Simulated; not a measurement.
# How the conductance of ZrN/AlN/HfN changes with thickness, part 4 of 7

How fast does the current through ZrN/AlN/HfN fall with each added layer? The lower electrode is ZrN rock salt(111), the upper one HfN rock salt(111); the barrier is AlN wurtzite(0001) (whole bilayers). In the first transport cell, after relaxation, the nearest pair of electrode and barrier is N–Al at 2.63 Å, at a slant, at the lower face and Hf–N at 2.12 Å, along the normal, at the upper one. All share a net of side 3.253 Å, which strains the lower electrode by +0.0 %, the upper one by +1.6 % and the barrier by +3.9 %, against typed lattice constants near PBE's. The first steps treat the bulk electrodes alone.

PBE DFT, plane waves, PAW files (the session's first sound run).

So far. Step 4 (Relaxing the interfaces): The largest force component on a free atom ends at 0.019 eV/Å. At one or more of this run's solves the program warned of density in the dipole ramp over its bound, where dipole, forces and levels can be off.

## (5) The open system: T(E)

This step: PBE DFT, plane waves, PAW files; ballistic transmission by layer matching between semi-infinite leads.

System of this step: ZrN/AlN/HfN. The cell holds 38 atoms: 19 N, 7 Zr, 4 Al and 8 Hf. Its edges and angles: a = 3.253 Å, b = 3.253 Å, c = 62.293 Å, α = 90.0°, β = 90.0°, γ = 120.0°. Regions: left electrode, 15 atoms (8 N and 7 Zr); barrier, 8 atoms (4 N and 4 Al); right electrode, 15 atoms (8 Hf and 7 N). Vacuum lies along c.

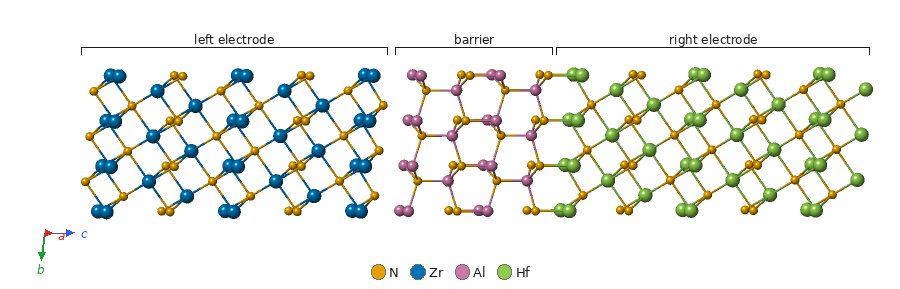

The cell of this step (nitrogen orange, zirconium blue, aluminium pink, hafnium green). Bonds to atoms that aren't drawn are left out. 1×3×1 cells are drawn. Some periodic images of atoms are drawn too.

The relaxed core is set between ideal electrode layers (this cell holds 8 atomic planes between the electrodes; where that differs from the relaxed slab, whole periods were copied in or cut out without a new relaxation), which the solver continues as semi-infinite leads. A wide energy window on a coarse mesh (12×12) shows where the Fermi level lies against the barrier's bands; the projected density of states shows how far the metals' states reach in.

input.yaml

```yaml
crystal:
  lattice:
    - [3.253, 0.0, 0.0]
    - [-1.6265, 2.8171806385, 0.0]
    - [0.0, 0.0, 62.2926916273]
  atoms:
    - { symbol: "N", position: [0.66666667, 0.33333333, 0.1123727329] }
    - { symbol: Zr, position: [0.0, 0.0, 0.1336435112] }
    - { symbol: "N", position: [0.33333333, 0.66666667, 0.1549142895] }
    - { symbol: Zr, position: [0.66666667, 0.33333333, 0.1761850678] }
    - { symbol: "N", position: [0.0, 0.0, 0.197455846] }
    - { symbol: Zr, position: [0.33333333, 0.66666667, 0.2187266243] }
    - { symbol: "N", position: [0.66666667, 0.33333333, 0.2399974026] }
    - { symbol: Zr, position: [0.0, 0.0, 0.2612681808] }
    - { symbol: "N", position: [0.33333333, 0.66666667, 0.2825389591] }
    - { symbol: Zr, position: [0.66666667, 0.33333333, 0.3038097374] }
    - { symbol: "N", position: [0.0, 0.0, 0.3250805157] }
    - { symbol: Zr, position: [0.33333333, 0.66666667, 0.3463512939] }
    - { symbol: "N", position: [0.66666667, 0.33333333, 0.3676220722] }
    - { symbol: Zr, position: [0.0, 0.0, 0.3888928505] }
    - { symbol: "N", position: [0.33333333, 0.66666667, 0.4072696871] }
    - { symbol: "N", position: [0.66666667, 0.33333333, 0.4461047291] }
    - { symbol: Al, position: [0.0, 0.0, 0.4367123173] }
    - { symbol: "N", position: [0.0, 0.0, 0.485846651] }
    - { symbol: Al, position: [0.66666667, 0.33333333, 0.4765648594] }
    - { symbol: "N", position: [0.66666667, 0.33333333, 0.5255082676] }
    - { symbol: Al, position: [0.0, 0.0, 0.5162982595] }
    - { symbol: "N", position: [0.0, 0.0, 0.5644400765] }
    - { symbol: Al, position: [0.66666667, 0.33333333, 0.5559684811] }
    - { symbol: Hf, position: [0.0, 0.0, 0.5984119982] }
    - { symbol: "N", position: [0.33333333, 0.66666667, 0.6163490082] }
    - { symbol: Hf, position: [0.66666667, 0.33333333, 0.6372165666] }
    - { symbol: "N", position: [0.0, 0.0, 0.658084125] }
    - { symbol: Hf, position: [0.33333333, 0.66666667, 0.6789516833] }
    - { symbol: "N", position: [0.66666667, 0.33333333, 0.6998192417] }
    - { symbol: Hf, position: [0.0, 0.0, 0.7206868001] }
    - { symbol: "N", position: [0.33333333, 0.66666667, 0.7415543585] }
    - { symbol: Hf, position: [0.66666667, 0.33333333, 0.7624219168] }
    - { symbol: "N", position: [0.0, 0.0, 0.7832894752] }
    - { symbol: Hf, position: [0.33333333, 0.66666667, 0.8041570336] }
    - { symbol: "N", position: [0.66666667, 0.33333333, 0.825024592] }
    - { symbol: Hf, position: [0.0, 0.0, 0.8458921503] }
    - { symbol: "N", position: [0.33333333, 0.66666667, 0.8667597087] }
    - { symbol: Hf, position: [0.66666667, 0.33333333, 0.8876272671] }
kpoints:
  mp_grid: { grid: [12, 12, 1] }
scf:
  occupations: { method: fermi_dirac, width: 0.1 }
  max_iter: 150
hamiltonian:
  xc: pbe
output:
  transmission:
    kmesh: [12, 12]
    e_range: [-2.5, 2.5]
    de: 0.1
    leads: [[6, 8], [30, 32]]
  dos: { projected: true, e_range: [-6, 5], de: 0.05 }
  write_potential: true
  write_density: true
  volumetric_format: npy
  elf: true
```

The run is started by

```sh
$ dft run input.yaml --threads 4 --pin off --max-ram 12288MiB --backend cpu --events-out ev --progress --plain --runs-dir out
```

Numbers of over 12 decimals in the logs are rounded to 6 here.

The log of the run:

```text
[...]
Crystal: 38 atoms, lattice volume = 570.868 Å³
Basis set: ecut = 420 eV, 11369 PW (Γ)
Bands: 240, of which v1, the nominal top of the filled ones, is band 200 counted from 1 (199 counted from 0)
Symmetry: 6 space group operations
[...]
k-points: 19 of 144 (time reversal used)
[...]
SCF iter   1: F=—  HF=-164561.099353 eV  |F-HF|=—  |Δ(HF+E_count)|=         —  Δρ=2.41e-2  dr2=1.16e3  ethr=1.77e-3  ⟨swp⟩=7.5  Hψ=19839  notcnv=0  defer=84
[...]
SCF iter  12: F=-164557.723116 eV  HF=-164557.723117 eV  |F-HF|=6.56e-8  |Δ(HF+E_count)|=   8.61e-8  Δρ=2.85e-6  dr2=9.34e-8  ethr=2.51e-11  ⟨swp⟩=15.4  Hψ=27302  notcnv=0
SCF 1 converged in 12 iterations: F = -164557.723116 eV  dr2 = 9.34e-8
[...]
transmission: 101 of 1007 steps passed
transmission: 203 of 1007 steps passed
[...]
transmission: 1007 of 1007 steps passed
WARN: The output density's exchange-correlation potential varies sharply where the density is thin. Do not read a vacuum level from v_tot or v_xc, or from such a field of the output density. On a cell that repeats whose density bears no net charge and no dipole along the vacuum's axis use v_es (v_loc + v_h of the components); under efield.dipole_correction with no amplitude use v_es + v_field, which holds any externa [...]
SCF converged after 12 iterations
Free energy (F): -164557.723116 eV
[...]
Internal energy: -164557.315201 eV  (E = F + TS)
E sigma→0 (E₀):  -164557.519159 eV
Entropy (-TS):   -0.407915 eV (-10.735 meV/atom)
Fermi energy:    12.830564 eV
[...]
--- Band table (eV; the first three rows and the last of 19) ---
  k-point 0: bands = [... 196 lower, 12.6761, 12.6865, 12.6865, 12.7485, 12.7774, 12.7774, 12.8754, 13.0322, ... 36 higher]
  k-point 1: bands = [... 196 lower, 12.5482, 12.6655, 12.7922, 12.8187, 12.8284, 12.9141, 12.9641, 13.0079, ... 36 higher]
  k-point 2: bands = [... 196 lower, 12.4455, 12.5647, 12.6014, 13.0640, 13.0787, 13.1961, 13.2432, 13.2572, ... 36 higher]
  k-point 18: bands = [... 196 lower, 13.3517, 13.4171, 13.4972, 13.5256, 13.5318, 13.5519, 13.7120, 13.8277, ... 36 higher]
--- Transmission ---
  basis      : 85 plane waves across, 53 finite elements along
  points     : 19, standing for a mesh of 12 x 12
  energies   : 51 from -2.500000 to 2.500000 eV about the Fermi level, 0.100000 eV apart; the leads are filled to 0.000000 eV, and channels, transmission and decay are at 0.000000 eV
  crystal 0  : N1Zr1, at the sites [6, 8], period 2.6500 Å, over 18.55 Å; its Hamiltonian steps by up to 12.7 meV
    offset         : up to 0.0000 Å between an atom of the period and one for which it stands
    channels       : 1.375000e0 a spin
    conductance    : none, the energies end too early or step too widely for 300 K: set another output.transmission.e_range or a lower de, or, where they end at an eighth of basis.ecutwfc, a higher one
    slowest decay  : 0.3156 /Å at (0.3333, 0.3333)
  crystal 1  : N1Hf1, at the sites [30, 32], period 2.5998 Å, over 18.20 Å; its Hamiltonian steps by up to 36.1 meV: too much for a lead, lay more layers or, if its atoms are ordered, name the step of that order
[...]
channels       : 1.291667e0 a spin
[...]
slowest decay  : 0.2606 /Å at (0.3333, 0.3333)
  junction   : crystal 0 to crystal 1, 16.43 to 45.03 Å
    transmission   : 1.849641e-4 a spin
[...]
```

It took 4 min on 4 threads of Arm Neoverse V2, shared host; peak memory 4.6 GiB; 16 min of CPU time.

Numbers from this step:

| Item | Value |
| --- | --- |
| free energy | -164557.7231 eV |
| Fermi energy | 12.83 eV |
| level to which the leads are filled | 0 eV from the Fermi level |
| transmission at the Fermi level (a spin, zone mean) | 1.85e-4 |
| channels of the lower lead | 1.375 |
| channels of the upper lead | 1.292 |
| potential step in the lower lead | 12.7 meV |
| potential step in the upper lead | 36.1 meV |

One spin. The transmission, zone mean by energy, zero at the Fermi level:

```tsv
energy (eV)	transmission, zone mean
-2.50	0.00926
-2.20	0.0178
-1.90	5.5e-4
-1.60	1.6e-4
-1.30	8.5e-5
-1.00	4.3e-5
-0.70	6.2e-5
-0.40	1.2e-4
-0.10	1.9e-4
0.00	1.8e-4
0.10	2.1e-4
0.40	2.1e-4
0.70	1.3e-4
1.00	1.4e-4
1.30	2.5e-4
1.60	3.5e-4
1.90	6.8e-4
2.20	0.00645
2.50	0.0358
```

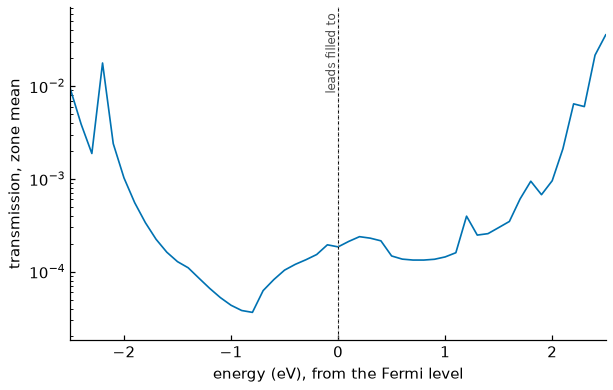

Transmission, zone mean, plotted against energy.

One spin. The open channels, zone mean by energy, zero at the Fermi level:

```tsv
energy (eV)	lower lead	upper lead
-2.500	0.188	0.271
-2.000	0.396	0.396
-1.500	0.646	0.729
-1.000	0.812	0.812
-0.500	1.10	1.10
0.000	1.38	1.29
0.500	1.54	1.62
1.000	1.75	1.71
1.500	1.88	1.88
2.000	2.01	1.98
2.500	2.60	2.52
```

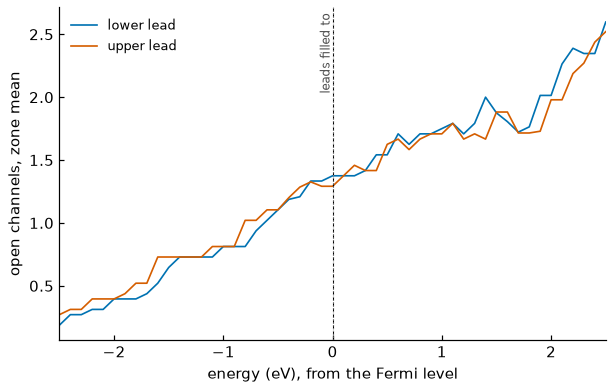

Open channels, zone mean, plotted against energy.

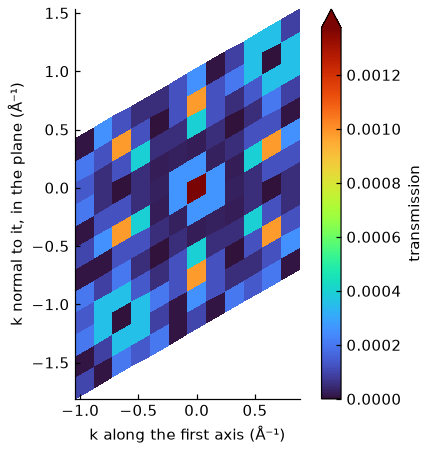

Transmission over k1 and k2. At 0.0000 eV from the Fermi level.

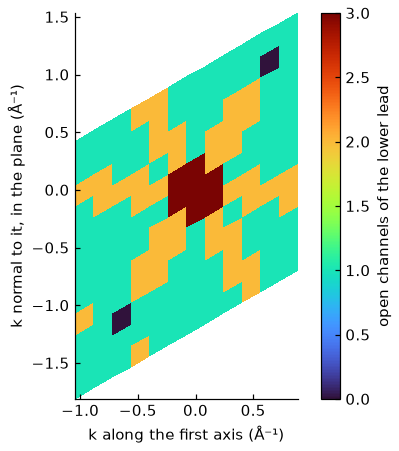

Open channels of the lower lead over k1 and k2. At 0.0000 eV from the Fermi level.

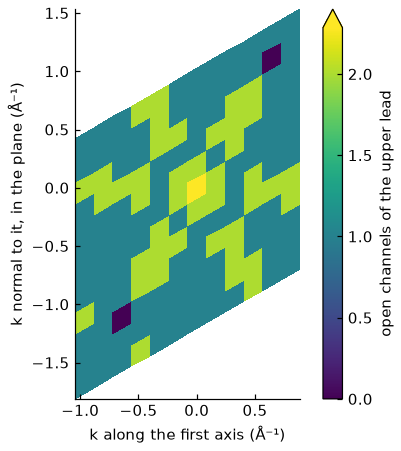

Open channels of the upper lead over k1 and k2. At 0.0000 eV from the Fermi level.

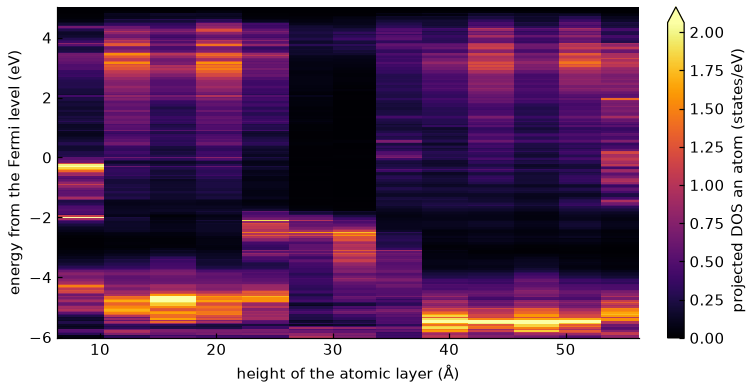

Projected DOS an atom over height of the atomic layer and energy from the Fermi level. Layers: N Zr N Zr N Zr N Zr N Zr N Zr N Zr N Al N Al N Al N Al N Hf N Hf N Hf N Hf N Hf N Hf N Hf N Hf; projections on atoms miss part of the total, and the computed bands can run out at the top of the range; a column is the mean of 3 neighbouring layers, the last of those left over.

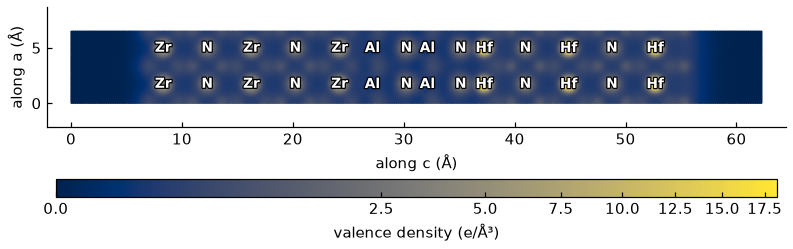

Valence density in the ca plane at fractional y = 0.000, with atoms of Zr and N and Al and Hf within 0.2 Å of it. It is the smooth field of the valence electrons, not physical close to the nuclei. The map starts off the cell's origin, so that atoms lie inside it. The colour scale is stretched toward low values.

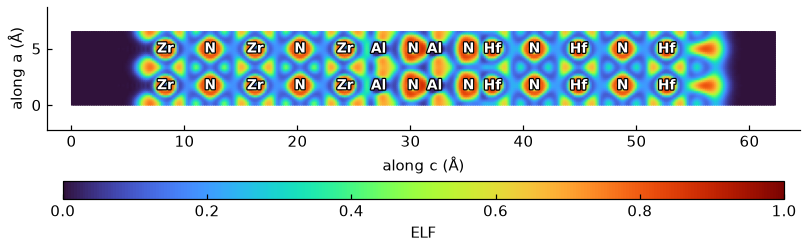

ELF in the ca plane at fractional y = 0.000, with atoms of Zr and N and Al and Hf within 0.2 Å of it. It is the smooth field of the valence electrons, not physical close to the nuclei. The map starts off the cell's origin, so that atoms lie inside it.

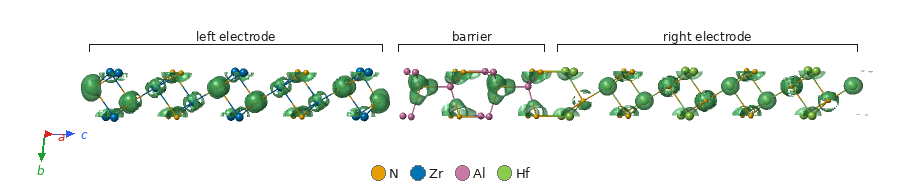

Surface of ELF = 0.81. Bonds to atoms that aren't drawn are left out.

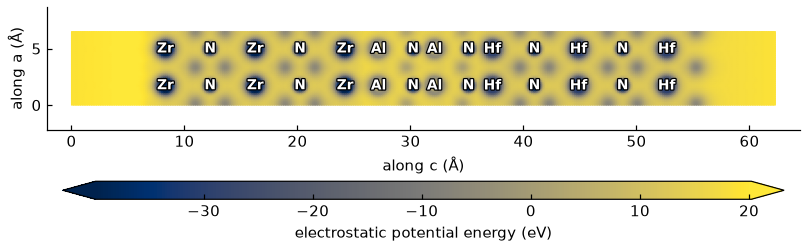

Electrostatic potential energy in the ca plane at fractional y = 0.000, with atoms of Zr and N and Al and Hf within 0.2 Å of it. With pseudopotentials it is smooth inside the atoms' cores, unlike the true potential. The map starts off the cell's origin, so that atoms lie inside it.

At the Fermi level the transmission is 1.8e-4, as a zone mean for one spin on this coarse mesh. At the Fermi level the layers of this cell's barrier hold from 0.0041 to 0.26 states an eV and atom. In the worse lead the potential repeats within 36 meV, which the program flags as too much for a lead, so G carries that doubt.

(Continued in part 5 of 7.)

[Logs are printed without paths, hosts, clocks, repeated set-up lines and the standing remarks that a program may print on its own settings, such as how far it seeks lower states.]

[Hosts, paths, dates, database ids (printed as entryN), source tags and the programs' standing remarks are cut or masked in the printed files.]
